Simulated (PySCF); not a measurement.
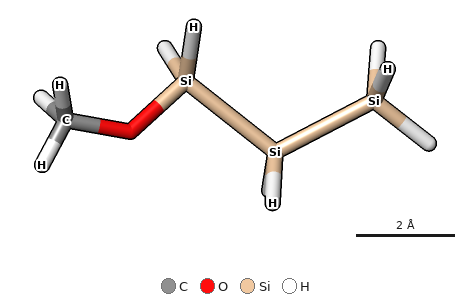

**Figure 1.** The structure as given in the input (stick view, seen at a tilt). Bond lengths as drawn: C–H 1.06 to 1.11 Å, C–O 1.37 Å, H–Si 1.45 to 1.50 Å, O–Si 1.62 Å and Si–Si 2.27 to 2.34 Å.

**Run report: CH10OSi3, geometry relaxation**

CH10OSi3, SMILES CO[SiH2][SiH2][SiH3], computed with PBE0-D3(BJ)/def2-SVP geometry optimisation, gas phase (PySCF 2.14.0).

It belongs to a series of runs on one base structure; here: constitutional isomer.

The input
```
{"job": {"xc": "PBE0", "basis": "def2-SVP", "d3": "d3bj", "grid": 1, "shake": 0.01, "kind": "geom"}, "charge": 0, "multiplicity": 1}
C     -3.137210    -0.452800     0.097540
O     -1.782920    -0.577000    -0.023250
Si    -0.682490     0.560820    -0.357080
Si     1.267880    -0.737070    -0.352370
Si     3.175250     0.458730    -0.033880
H     -3.413720     0.226630     0.933170
H     -3.570890     0.001080    -0.817410
H     -3.574920    -1.409590     0.252750
H     -0.724910     1.640580     0.680360
H     -1.012580     1.249630    -1.593090
H      1.352790    -1.478580    -1.612110
H      1.168700    -1.824190     0.651860
H      3.246220     1.069610     1.303000
H      4.384000    -0.319150    -0.185010
H      3.289450     1.573900    -0.963030
```

The first line tells a small driver script what to run in PySCF; the rest is the geometry in Å.

Run on 1 CPU thread, shared host.

Launched with:
```bash
OMP_NUM_THREADS=1 python <driver script> task.json out
```

What the program printed
```
step   0  E = -986.96775540  max force = 0.035603
step   1  E = -986.97795980  max force = 0.004442
step   2  E = -986.97837987  max force = 0.002679
step   3  E = -986.97869929  max force = 0.002871
step   4  E = -986.97882565  max force = 0.002042
step   5  E = -986.97890603  max force = 0.000943
step   6  E = -986.97893144  max force = 0.000974
step   7  E = -986.97895289  max force = 0.001311
step   8  E = -986.97896756  max force = 0.001148
step   9  E = -986.97897999  max force = 0.000991
step  10  E = -986.97899469  max force = 0.000952
step  11  E = -986.97900818  max force = 0.000961
step  12  E = -986.97901648  max force = 0.000567
step  13  E = -986.97902158  max force = 0.000400
optimisation converged
```

Trajectory as extended XYZ (Å, eV, eV/Å), 7 of the 14 frames kept, from step=0 to step=13
```
15
Properties=species:S:1:pos:R:3:forces:R:3 step=0 energy=-26856.76058
C    -3.1372   -0.4528    0.0975   -0.5564   1.8308  -0.2538
O    -1.7829   -0.5770   -0.0232    0.1270  -1.4166   0.2677
Si   -0.6825    0.5608   -0.3571    0.9817   0.5780   0.6211
Si    1.2679   -0.7371   -0.3524   -0.4803  -0.0681   0.0816
Si    3.1753    0.4587   -0.0339    0.1326   0.4340   0.3572
H    -3.4137    0.2266    0.9332   -0.0459  -0.2228  -0.0035
H    -3.5709    0.0011   -0.8174   -0.1663  -0.1500   0.0377
H    -3.5749   -1.4096    0.2527   -0.6398  -1.1924   0.2430
H    -0.7249    1.6406    0.6804    0.1707   0.0286   0.1409
H    -1.0126    1.2496   -1.5931   -0.0181   0.3410  -0.9170
H     1.3528   -1.4786   -1.6121    0.0488  -0.1654  -0.6985
H     1.1687   -1.8242    0.6519   -0.1082  -0.0019   0.3765
H     3.2462    1.0696    1.3030   -0.1402   0.1216   0.5158
H     4.3840   -0.3191   -0.1850    0.7736  -0.6989  -0.1418
H     3.2894    1.5739   -0.9630   -0.0792   0.5820  -0.6270
15
Properties=species:S:1:pos:R:3:forces:R:3 step=2 energy=-26857.04969
C    -3.2333   -0.4442    0.1037    0.0361   0.0255  -0.0065
O    -1.8578   -0.6822    0.0036    0.0046  -0.0793  -0.0105
Si   -0.6828    0.4570   -0.3059    0.0097   0.0421   0.0164
Si    1.3261   -0.7458   -0.3761   -0.0510  -0.1378  -0.0403
Si    3.2383    0.5658   -0.0573   -0.0068   0.0846   0.0216
H    -3.4756    0.2142    0.9581   -0.0149   0.0066  -0.0003
H    -3.6421    0.0184   -0.8137   -0.0119   0.0050  -0.0003
H    -3.7465   -1.4063    0.2579    0.0021   0.0261   0.0000
H    -0.6578    1.5090    0.7647   -0.0058  -0.0078   0.0075
H    -0.9492    1.1576   -1.6060    0.0090   0.0126   0.0049
H     1.4288   -1.4534   -1.6934    0.0018   0.0196   0.0014
H     1.2637   -1.7908    0.6957    0.0284   0.0268   0.0169
H     3.2270    1.1526    1.3188    0.0017  -0.0051  -0.0033
H     4.4754   -0.2572   -0.2215   -0.0034  -0.0099  -0.0012
H     3.2741    1.6882   -1.0460    0.0003  -0.0091  -0.0061
15
Properties=species:S:1:pos:R:3:forces:R:3 step=4 energy=-26857.06182
C    -3.2234   -0.3869    0.0796   -0.0582   0.1050   0.0038
O    -1.8718   -0.7383   -0.0052   -0.0106  -0.0460  -0.0007
Si   -0.6556    0.3701   -0.2667    0.0589   0.0253  -0.0066
Si    1.3452   -0.8368   -0.3717    0.0199   0.0326   0.0278
Si    3.1770    0.6007   -0.0699   -0.0076  -0.0414  -0.0333
H    -3.4248    0.2829    0.9376    0.0073  -0.0130  -0.0179
H    -3.5804    0.1198   -0.8376    0.0067  -0.0126   0.0151
H    -3.8208   -1.2987    0.2163   -0.0286  -0.0630   0.0065
H    -0.6157    1.3869    0.8374    0.0006  -0.0163   0.0096
H    -0.8926    1.1232   -1.5426    0.0030   0.0125  -0.0067
H     1.4630   -1.5231   -1.6968   -0.0046  -0.0102   0.0047
H     1.3528   -1.8679    0.7139    0.0054   0.0020  -0.0116
H     3.1402    1.1974    1.3004   -0.0088   0.0052   0.0037
H     4.4568   -0.1534   -0.2366    0.0190   0.0128   0.0053
H     3.1382    1.7071   -1.0757   -0.0026   0.0073   0.0004
15
Properties=species:S:1:pos:R:3:forces:R:3 step=6 energy=-26857.06470
C    -3.2323   -0.3542    0.0630    0.0015  -0.0408  -0.0015
O    -1.8920   -0.7606   -0.0079    0.0123   0.0501  -0.0089
Si   -0.6385    0.3217   -0.2249   -0.0287  -0.0274   0.0018
Si    1.3625   -0.8832   -0.3552    0.0085   0.0284   0.0014
Si    3.1524    0.6154   -0.1020    0.0045  -0.0091  -0.0096
H    -3.4178    0.3145    0.9241    0.0001   0.0012   0.0044
H    -3.5551    0.1731   -0.8542    0.0002   0.0009  -0.0012
H    -3.8666   -1.2463    0.1824    0.0112   0.0158   0.0000
H    -0.5856    1.3005    0.9121   -0.0009  -0.0068   0.0068
H    -0.8468    1.1205   -1.4791    0.0061   0.0025   0.0051
H     1.4711   -1.5712   -1.6798   -0.0097  -0.0142   0.0024
H     1.4159   -1.9068    0.7347    0.0014  -0.0037   0.0013
H     3.1007    1.2329    1.2593   -0.0005   0.0022  -0.0018
H     4.4660   -0.0792   -0.2686   -0.0040   0.0015   0.0008
H     3.0542    1.7059   -1.1217   -0.0020  -0.0007  -0.0011
15
Properties=species:S:1:pos:R:3:forces:R:3 step=9 energy=-26857.06602
C    -3.2435   -0.3561    0.0374    0.0410  -0.0200  -0.0003
O    -1.8989   -0.7518    0.0062   -0.0154  -0.0194  -0.0028
Si   -0.6241    0.3171   -0.1060    0.0021   0.0097   0.0002
Si    1.3663   -0.8962   -0.2952   -0.0215  -0.0509  -0.0254
Si    3.1486    0.6264   -0.2202   -0.0015   0.0387   0.0158
H    -3.4681    0.2797    0.9136   -0.0051   0.0042   0.0071
H    -3.5311    0.2016   -0.8731   -0.0050   0.0066  -0.0021
H    -3.8742   -1.2561    0.0989    0.0005   0.0099   0.0003
H    -0.5706    1.2095    1.0996   -0.0072   0.0061  -0.0026
H    -0.7870    1.2038   -1.3068   -0.0031   0.0084   0.0080
H     1.3913   -1.6411   -1.5939    0.0002   0.0117  -0.0015
H     1.4893   -1.8853    0.8210    0.0059   0.0178   0.0159
H     3.1463    1.3264    1.1022    0.0077  -0.0026  -0.0043
H     4.4692   -0.0482   -0.4068   -0.0053  -0.0143  -0.0040
H     2.9749    1.6533   -1.2946    0.0068  -0.0058  -0.0043
15
Properties=species:S:1:pos:R:3:forces:R:3 step=11 energy=-26857.06678
C    -3.2414   -0.3724    0.0368   -0.0175   0.0383   0.0100
O    -1.8935   -0.7497    0.0075   -0.0027  -0.0494  -0.0049
Si   -0.6260    0.3306   -0.0491    0.0235   0.0254  -0.0034
Si    1.3598   -0.8835   -0.2686   -0.0062   0.0002   0.0036
Si    3.1529    0.6309   -0.2929   -0.0010  -0.0063  -0.0038
H    -3.4868    0.2221    0.9368    0.0026  -0.0035  -0.0024
H    -3.5246    0.2222   -0.8519    0.0007  -0.0020   0.0035
H    -3.8630   -1.2799    0.0505   -0.0061  -0.0126  -0.0014
H    -0.5882    1.1774    1.1896   -0.0012  -0.0012   0.0007
H    -0.7828    1.2649   -1.2140   -0.0033   0.0011   0.0000
H     1.3412   -1.6639   -1.5458    0.0037   0.0039  -0.0016
H     1.5188   -1.8347    0.8760    0.0025   0.0050   0.0009
H     3.1965    1.3840    0.9987   -0.0006   0.0008  -0.0002
H     4.4560   -0.0764   -0.4833    0.0024  -0.0009  -0.0002
H     2.9694    1.6114   -1.4078    0.0031   0.0012  -0.0009
15
Properties=species:S:1:pos:R:3:forces:R:3 step=13 energy=-26857.06715
C    -3.2409   -0.3771    0.0522   -0.0149   0.0090   0.0062
O    -1.8940   -0.7576   -0.0023    0.0090  -0.0034  -0.0044
Si   -0.6313    0.3317   -0.0417   -0.0032   0.0020   0.0014
Si    1.3578   -0.8750   -0.2683    0.0070   0.0206   0.0052
Si    3.1568    0.6325   -0.3238    0.0003  -0.0130  -0.0054
H    -3.4764    0.1851    0.9751    0.0022  -0.0015  -0.0004
H    -3.5301    0.2499   -0.8121    0.0012  -0.0014   0.0014
H    -3.8656   -1.2831    0.0383    0.0011  -0.0013   0.0002
H    -0.6017    1.1602    1.2096    0.0014  -0.0021   0.0014
H    -0.7940    1.2831   -1.1918    0.0007  -0.0037  -0.0021
H     1.3326   -1.6693   -1.5365   -0.0003  -0.0049   0.0006
H     1.5297   -1.8079    0.8893   -0.0018  -0.0068  -0.0051
H     3.2108    1.4075    0.9544   -0.0024   0.0017  -0.0001
H     4.4528   -0.0910   -0.5038    0.0011   0.0035   0.0008
H     2.9817    1.5940   -1.4562   -0.0014   0.0014   0.0001
```

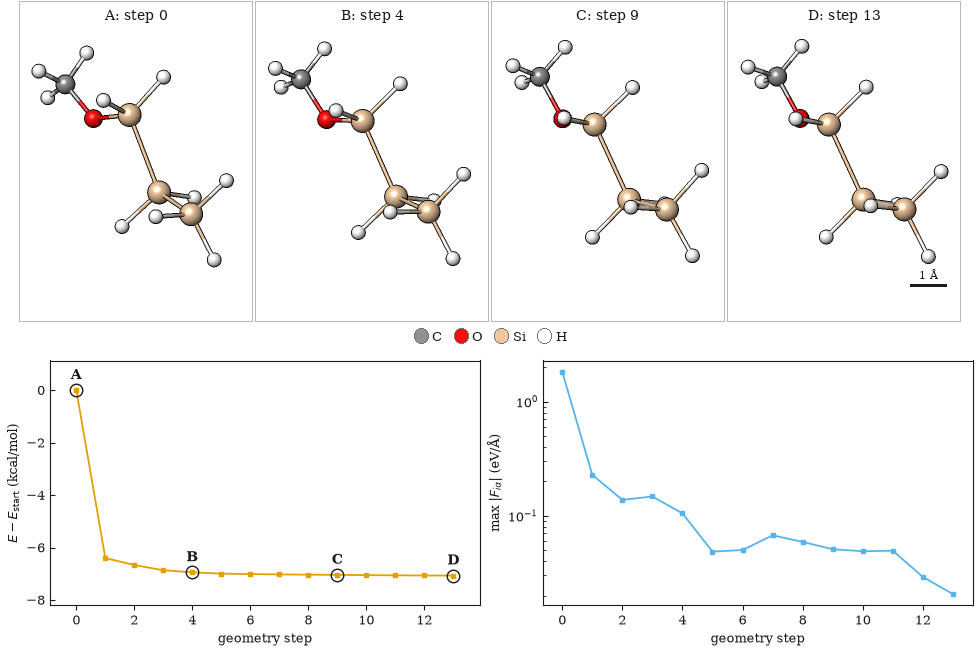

**Figure 2.** Frames of the relaxation (ball-and-stick view, seen at a tilt) above the curves, on which the letters mark them (steps are counted from 0).

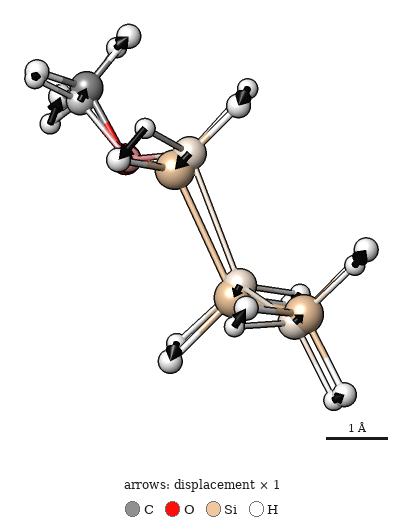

**Figure 3.** Start (faint) and end (solid) with the displacements as black arrows, at true length (ball-and-stick view, seen at a tilt). The two geometries are laid on each other by the best rigid fit. The energy falls by 7.07 kcal/mol in 13 geometry steps. Largest force component: 1.8 eV/Å at the start, 0.021 eV/Å at the end. H9 moves most after the best rigid fit: 0.69 Å. Largest moves by element: H 0.69 Å, Si 0.37 Å, C 0.25 Å, O 0.20 Å. Among the contacts that change: Si4–Si5 2.274 → 2.348 Å, O2–Si3 1.618 → 1.668 Å, Si3–H10 1.453 → 1.501 Å, C1–H8 1.064 → 1.101 Å. Among the angles that change: O2–Si3–Si4 100.2° → 108.0°, Si4–Si3–H10 117.0° → 110.2°, H11–Si4–H12 102.4° → 109.1°. (Atoms are counted from 1 in the order of the input.)

Summary

```csv
quantity,value
outcome,converged
total energy,−986.979022 hartree
dipole moment,1.08 D
point group,C1
wall time,4 min
peak memory,0.55 GiB
```

Hardware: one thread of Intel Xeon at 2.5 GHz. The machine was shared with other jobs.
